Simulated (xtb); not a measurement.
Run report: CH6BFGe, geometry relaxation (part 1 of 3)

System: CH6BFGe, SMILES C[B](F)[GeH3].
Method: GFN2-xTB (xtb 6.7.1 later snapshot).

The geometry comes from this level: PBE0-D4/def2-TZVP.

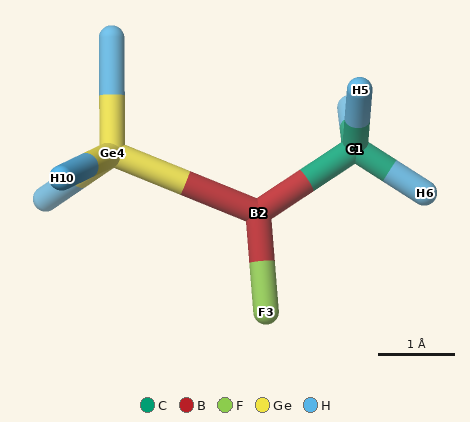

**Figure 1.** The starting structure (stick view, seen on its broad side; atoms are numbered from 1 in the order of the input). Sticks mark near contacts. Bond lengths as drawn: B–C 1.56 Å, B–F 1.33 Å, B–Ge 2.09 Å, C–H 1.09 to 1.10 Å and Ge–H 1.54 Å.

Input (mol.xyz):
```
10

C     -0.230800     1.092400    -1.166100
B      0.465000    -0.153900    -0.548500
F      1.409800    -0.781700    -1.240400
Ge     0.016700    -0.944300     1.332900
H     -0.134400     1.949900    -0.490600
H      0.154500     1.366000    -2.150500
H     -1.309500     0.911500    -1.242900
H     -0.457400    -2.405200     1.219300
H     -1.090000    -0.146600     2.046900
H      1.259200    -0.939300     2.243000
```

Launched with:
```bash
xtb mol.xyz --ohess tight -P 1 | tee run.log
```

The program's output:
```
* xtb version 6.7.1
   ID    Z sym.   atoms
    1    6 C      1
    2    5 B      2
    3    9 F      3
    4   32 Ge     4
    5    1 H      5-10

           -------------------------------------------------
          |                Calculation Setup                |
           -------------------------------------------------

          program call               : xtb mol.xyz --ohess tight -P 1
          coordinate file            : mol.xyz
          omp threads                :                     1

           -------------------------------------------------
          |                 G F N 2 - x T B                 |
           -------------------------------------------------

      * Hamiltonian:
        H0-scaling (s, p, d)           1.850000    2.230000    2.230000
        zeta-weighting                 0.500000
      * Dispersion:
        s8                             2.700000
        a1                             0.520000
        a2                             5.000000
        s9                             5.000000
      * Repulsion:
        kExp                           1.500000    1.000000
        rExp                           1.000000
      * Coulomb:
        alpha                          2.000000
        third order                    shell-resolved
        anisotropic                    true
        a3                             3.000000
        a5                             4.000000
        cn-shift                       1.200000
        cn-exp                         4.000000
        max-rad                        5.000000

          ...................................................
          :                      SETUP                      :
          :.................................................:
          :  # basis functions                  28          :
          :  # atomic orbitals                  27          :
          :  # shells                           15          :
          :  # electrons                        24          :
          :  max. iterations                   250          :
          :  Hamiltonian                  GFN2-xTB          :
          :  restarted?                      false          :
          :  GBSA solvation                  false          :
          :  PC potential                    false          :
          :  electronic temp.          300.0000000     K    :
          :  accuracy                    1.0000000          :
          :  -> integral cutoff          0.2500000E+02      :
          :  -> integral neglect         0.1000000E-07      :
          :  -> SCF convergence          0.1000000E-05 Eh   :
          :  -> wf. convergence          0.1000000E-03 e    :
          :  Broyden damping             0.4000000          :
          :  net charge                          0          :
          :  unpaired electrons                  0          :
          ...................................................

 iter      E             dE          RMSdq      gap      omega  full diag
   1    -12.7395302 -0.127395E+02  0.814E+00    4.66       0.0  T
   2    -12.8576586 -0.118128E+00  0.111E+01    2.17       1.0  T
   3    -13.1993160 -0.341657E+00  0.461E+00    3.35       1.0  T
   4    -13.1144918  0.848242E-01  0.544E+00    2.91       1.0  T
   5    -13.2019376 -0.874458E-01  0.144E+00    3.52       1.0  T
   6    -13.2068168 -0.487917E-02  0.355E-01    3.62       1.0  T
   7    -13.2070910 -0.274186E-03  0.216E-01    3.64       1.0  T
   8    -13.2072394 -0.148426E-03  0.664E-02    3.66       1.0  T
   9    -13.2072473 -0.790262E-05  0.301E-02    3.67       1.0  T
  10    -13.2072511 -0.379198E-05  0.277E-03    3.67      11.4  T
  11    -13.2072511 -0.393900E-07  0.135E-03    3.67      23.4  T
  12    -13.2072511 -0.664119E-08  0.459E-04    3.67      68.9  T
  13    -13.2072511 -0.635083E-10  0.464E-05    3.67     682.1  T

   *** convergence criteria satisfied after 13 iterations ***

         #    Occupation            Energy/Eh            Energy/eV
      -------------------------------------------------------------
         1        2.0000           -0.8128587             -22.1190
       ...           ...                  ...                  ...
         6        2.0000           -0.5208875             -14.1741
         7        2.0000           -0.4864632             -13.2373
         8        2.0000           -0.4814786             -13.1017
         9        2.0000           -0.4618015             -12.5663
        10        2.0000           -0.4328506             -11.7785
        11        2.0000           -0.4316133             -11.7448
        12        2.0000           -0.3912140             -10.6455 (HOMO)
        13                         -0.2562893              -6.9740 (LUMO)
        14                         -0.1177061              -3.2029
        15                         -0.1054057              -2.8682
        16                         -0.0832631              -2.2657
        17                          0.0264878               0.7208
       ...                                ...                  ...
        27                          0.9974115              27.1409
      -------------------------------------------------------------
                  HL-Gap            0.1349247 Eh            3.6715 eV
             Fermi-level           -0.3237516 Eh           -8.8097 eV

 SCC (total)                   0 d,  0 h,  0 min,  0.004 sec
 SCC setup                      ...        0 min,  0.000 sec (  1.573%)
 Dispersion                     ...        0 min,  0.000 sec (  0.819%)
 classical contributions        ...        0 min,  0.000 sec (  0.147%)
 integral evaluation            ...        0 min,  0.000 sec ( 12.129%)
 iterations                     ...        0 min,  0.002 sec ( 61.979%)
 molecular gradient             ...        0 min,  0.001 sec ( 21.767%)
 printout                       ...        0 min,  0.000 sec (  1.319%)

         :::::::::::::::::::::::::::::::::::::::::::::::::::::
         ::                     SUMMARY                     ::
         :::::::::::::::::::::::::::::::::::::::::::::::::::::
         :: total energy             -13.113375595805 Eh    ::
         :: gradient norm              0.029874387147 Eh/a0 ::
         :: HOMO-LUMO gap              3.671486986139 eV    ::
         ::.................................................::
         :: SCC energy               -13.207246439729 Eh    ::
         :: -> isotropic ES            0.031989120699 Eh    ::
         :: -> anisotropic ES          0.002358400281 Eh    ::
         :: -> anisotropic XC          0.001789711921 Eh    ::
         :: -> dispersion             -0.004239160483 Eh    ::
         :: repulsion energy           0.093870843923 Eh    ::
         :: add. restraining           0.000000000000 Eh    ::
         :: total charge              -0.000000000000 e     ::
         :::::::::::::::::::::::::::::::::::::::::::::::::::::

      -----------------------------------------------------------
     |                   =====================                   |
     |                        A N C O P T                        |
     |                   =====================                   |
     |               Approximate Normal Coordinate               |
     |                Rational Function Optimizer                |
      -----------------------------------------------------------

          ...................................................
          :                      SETUP                      :
          :.................................................:
          :   optimization level             tight          :
          :   max. optcycles                   200          :
          :   ANC micro-cycles                  20          :
          :   degrees of freedom                24          :
          :.................................................:
          :   RF solver                   davidson          :
          :   write xtbopt.log                true          :
          :   linear?                        false          :
          :   energy convergence         0.1000000E-05 Eh   :
          :   grad. convergence          0.8000000E-03 Eh/α :
          :   maximum RF displ.          1.0000000          :
          :   Hlow (freq-cutoff)         0.1000000E-01      :
          :   Hmax (freq-cutoff)         5.0000000          :
          :   S6 in model hess.         20.0000000          :
          ...................................................

generating ANC from exact Hessian ...
Using Lindh-Hessian (1995)
 Shifting diagonal of input Hessian by    9.2835881889325664E-003
 Lowest  eigenvalues of input Hessian
    0.000000    0.000000    0.000000    0.000000    0.000000    0.000000
    0.010000    0.011688    0.012026    0.014857    0.015766    0.018806
    0.021071    0.023767    0.032044    0.051984    0.078573    0.089610
 Highest eigenvalues
    0.428568    0.481683    0.993437    1.045949    1.127571    1.509917

........................................................................
.............................. CYCLE    1 ..............................
........................................................................

 iter      E             dE          RMSdq      gap      omega  full diag
   1    -13.2072511 -0.132073E+02  0.109E-05    3.67       0.0  T
   2    -13.2072511 -0.163425E-12  0.132E-05    3.67    2388.4  T
   3    -13.2072511 -0.571987E-12  0.397E-06    3.67    7964.5  T
     SCC iter.                  ...        0 min,  0.001 sec
     gradient                   ...        0 min,  0.001 sec
 * total energy  :   -13.1133756 Eh     change       -0.1152856E-11 Eh
   gradient norm :     0.0298743 Eh/α   predicted     0.0000000E+00 (-100.00%)
   displ. norm   :     0.3687116 α      lambda       -0.6878284E-02
   maximum displ.:     0.2179204 α      in ANC's #5, #6, #11, ...

........................................................................
.............................. CYCLE    2 ..............................
........................................................................

 iter      E             dE          RMSdq      gap      omega  full diag
   1    -13.2156490 -0.132156E+02  0.145E+00    3.80       0.0  T
   2    -13.2157375 -0.885730E-04  0.730E-01    3.70       1.0  T
   3    -13.2149425  0.795056E-03  0.650E-01    3.81       1.0  T
   4    -13.2160069 -0.106442E-02  0.747E-02    3.73       1.0  T
   5    -13.2160274 -0.204495E-04  0.210E-02    3.73       1.5  T
   6    -13.2160286 -0.125371E-05  0.481E-03    3.74       6.6  T
   7    -13.2160286 -0.230741E-07  0.889E-04    3.74      35.6  T
   8    -13.2160286 -0.540693E-09  0.262E-04    3.74     120.7  T
     SCC iter.                  ...        0 min,  0.001 sec
     gradient                   ...        0 min,  0.001 sec
 * total energy  :   -13.1161853 Eh     change       -0.2809659E-02 Eh
   gradient norm :     0.0178989 Eh/α   predicted    -0.3906685E-02 (  39.04%)
   displ. norm   :     0.1648751 α      lambda       -0.1747821E-02
   maximum displ.:     0.1166005 α      in ANC's #6, #5, #16, ...

........................................................................
.............................. CYCLE    3 ..............................
........................................................................

 iter      E             dE          RMSdq      gap      omega  full diag
   1    -13.2216399 -0.132216E+02  0.619E-01    3.71       0.0  T
   2    -13.2216768 -0.369202E-04  0.306E-01    3.78       1.0  T
   3    -13.2216001  0.766531E-04  0.287E-01    3.73       1.0  T
   4    -13.2217738 -0.173633E-03  0.464E-02    3.77       1.0  T
   5    -13.2217812 -0.739214E-05  0.139E-02    3.77       2.3  T
   6    -13.2217815 -0.341836E-06  0.547E-03    3.77       5.8  T
   7    -13.2217815 -0.440149E-07  0.250E-03    3.77      12.7  T
   8    -13.2217815 -0.511860E-08  0.430E-04    3.77      73.5  T
   9    -13.2217815 -0.106935E-09  0.784E-05    3.77     403.5  T
     SCC iter.                  ...        0 min,  0.001 sec
     gradient                   ...        0 min,  0.001 sec
 * total energy  :   -13.1169874 Eh     change       -0.8021490E-03 Eh
   gradient norm :     0.0025076 Eh/α   predicted    -0.8976662E-03 (  11.91%)
   displ. norm   :     0.0345067 α      lambda       -0.5374585E-04
   maximum displ.:     0.0179152 α      in ANC's #6, #10, #5, ...

........................................................................
.............................. CYCLE    4 ..............................
........................................................................

 iter      E             dE          RMSdq      gap      omega  full diag
   1    -13.2208208 -0.132208E+02  0.794E-02    3.77       0.0  T
   2    -13.2208210 -0.200246E-06  0.484E-02    3.77       1.0  T
   3    -13.2208207  0.313566E-06  0.108E-02    3.77       2.9  T
   4    -13.2208211 -0.384877E-06  0.252E-03    3.77      12.5  T
   5    -13.2208211 -0.702435E-09  0.181E-03    3.77      17.5  T
   6    -13.2208211 -0.718571E-08  0.466E-04    3.77      67.9  T
   7    -13.2208211 -0.700133E-10  0.111E-04    3.77     285.6  T
     SCC iter.                  ...        0 min,  0.001 sec
     gradient                   ...        0 min,  0.001 sec
 * total energy  :   -13.1170097 Eh     change       -0.2233646E-04 Eh
   gradient norm :     0.0010269 Eh/α   predicted    -0.2690604E-04 (  20.46%)
   displ. norm   :     0.0235098 α      lambda       -0.7068904E-05
   maximum displ.:     0.0178296 α      in ANC's #5, #8, #3, ...

........................................................................
.............................. CYCLE    5 ..............................
........................................................................
```

The xtb run behind this (10 atoms in its input) needed 0.19 s on one thread of Arm Neoverse V2. The host was shared with other jobs.
